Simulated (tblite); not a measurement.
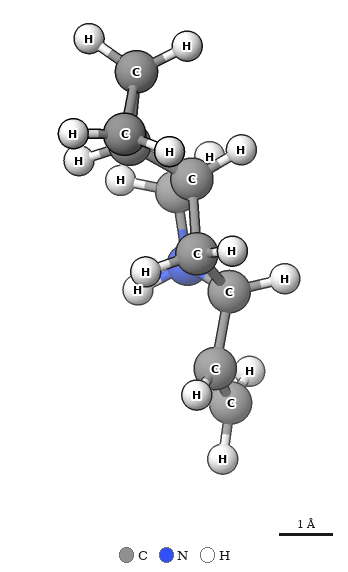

C9H15N, before the relaxation. The picture is a ball-and-stick view, seen from a free direction.

Method: GFN2-xTB geometry optimisation, gas phase in tblite 0.8.0.

```xyz
25

C     3.8314   -0.5016   -0.6037
C     2.5923   -1.0541   -0.6787
C     1.5899   -0.4567    0.2544
C     0.1748   -0.8882   -0.0784
C    -0.6294    0.2410    0.5763
C    -1.8789    0.4503   -0.2161
C    -2.8860   -0.6529   -0.3791
C    -3.1995    0.5629    0.4888
C     0.2707    1.4467    0.3770
N     1.5441    0.9529   -0.0758
H     3.9608    0.3247    0.0963
H     4.6369   -0.8702   -1.2330
H     2.3697   -1.8775   -1.3256
H     1.8520   -0.5850    1.3168
H    -0.1265   -1.8311    0.4386
H    -0.0546   -0.9391   -1.1288
H    -0.7833    0.0901    1.6569
H    -1.7065    1.0364   -1.1570
H    -3.5074   -0.7248   -1.2865
H    -2.6992   -1.6282    0.1412
H    -3.8434    1.3726    0.0258
H    -3.3101    0.3429    1.5525
H    -0.1228    2.1064   -0.4311
H     0.3232    2.0330    1.3123
H     1.5907    1.0736   -1.1290
```

Question: What does the optimiser find from here?

Answer: After 188 geometry steps the energy has fallen by 21.8 kcal/mol. H11 moves most after the best rigid fit: 1.58 Å. Largest moves by element: H 1.58 Å, C 0.85 Å, N 0.33 Å. Among the contacts that change: C8–H21 1.133 → 1.079 Å, N10–H25 1.061 → 1.017 Å, C1–C2 1.359 → 1.320 Å, C6–H18 1.122 → 1.085 Å. Bond angles that change, for instance: C1–C2–C3 114.5° → 125.4°, C3–C2–H13 123.1° → 114.0°, C2–C3–N10 105.5° → 114.5°. Among other motions, torsion angles change about C2–C3 by about 40°, C5–C9 by about 35°, C4–C5 by about 30°.

Step by step:

```json
{"step": "0", "E − E(0), kcal/mol": "0.00"}
{"step": "1", "E − E(0), kcal/mol": "-7.51"}
{"step": "2", "E − E(0), kcal/mol": "-10.61"}
{"step": "3", "E − E(0), kcal/mol": "-12.63"}
{"step": "4", "E − E(0), kcal/mol": "-13.78"}
{"step": "5", "E − E(0), kcal/mol": "-14.71"}
{"step": "6", "E − E(0), kcal/mol": "-15.74"}
{"step": "7", "E − E(0), kcal/mol": "-16.42"}
{"step": "8", "E − E(0), kcal/mol": "-16.89"}
{"step": "9", "E − E(0), kcal/mol": "-17.20"}
{"step": "10", "E − E(0), kcal/mol": "-17.45"}
{"step": "19", "E − E(0), kcal/mol": "-18.98"}
{"step": "29", "E − E(0), kcal/mol": "-19.55"}
{"step": "38", "E − E(0), kcal/mol": "-19.75"}
{"step": "47", "E − E(0), kcal/mol": "-19.94"}
{"step": "57", "E − E(0), kcal/mol": "-20.19"}
{"step": "66", "E − E(0), kcal/mol": "-20.51"}
{"step": "76", "E − E(0), kcal/mol": "-20.92"}
{"step": "85", "E − E(0), kcal/mol": "-21.17"}
{"step": "94", "E − E(0), kcal/mol": "-21.29"}
{"step": "104", "E − E(0), kcal/mol": "-21.33"}
{"step": "113", "E − E(0), kcal/mol": "-21.46"}
{"step": "122", "E − E(0), kcal/mol": "-21.52"}
{"step": "132", "E − E(0), kcal/mol": "-21.57"}
{"step": "141", "E − E(0), kcal/mol": "-21.65"}
{"step": "151", "E − E(0), kcal/mol": "-21.67"}
{"step": "160", "E − E(0), kcal/mol": "-21.69"}
{"step": "169", "E − E(0), kcal/mol": "-21.74"}
{"step": "179", "E − E(0), kcal/mol": "-21.80"}
{"step": "188", "E − E(0), kcal/mol": "-21.81"}
```

Final geometry:

```xyz
25

C     3.4840   -0.2666   -1.3483
C     2.6813   -0.9670   -0.5694
C     1.6895   -0.3947    0.3927
C     0.3000   -1.0812    0.3003
C    -0.7048    0.0193    0.6931
C    -1.7110    0.2833   -0.4028
C    -2.9570   -0.5449   -0.4938
C    -3.0403    0.8901   -0.0696
C     0.1988    1.2568    0.9424
N     1.4414    1.0304    0.2283
H     3.4899    0.8099   -1.3310
H     4.1789   -0.7422   -2.0198
H     2.7048   -2.0495   -0.5852
H     2.0773   -0.5296    1.4139
H     0.2396   -1.9507    0.9516
H     0.1182   -1.4098   -0.7246
H    -1.2408   -0.2458    1.6069
H    -1.2594    0.5871   -1.3411
H    -3.3300   -0.8162   -1.4698
H    -3.1150   -1.3054    0.2560
H    -3.4704    1.6057   -0.7538
H    -3.2552    1.1012    0.9671
H    -0.2716    2.1866    0.6243
H     0.4384    1.3342    2.0073
H     1.3023    1.2230   -0.7607
```

The end point in the same view:

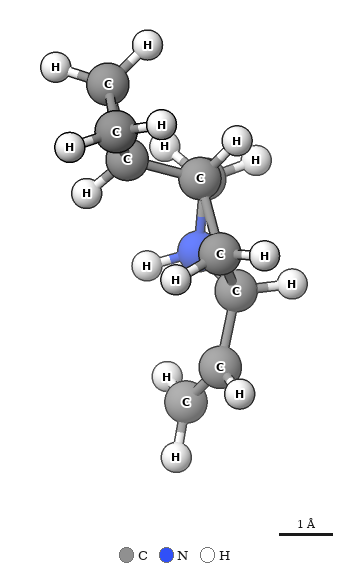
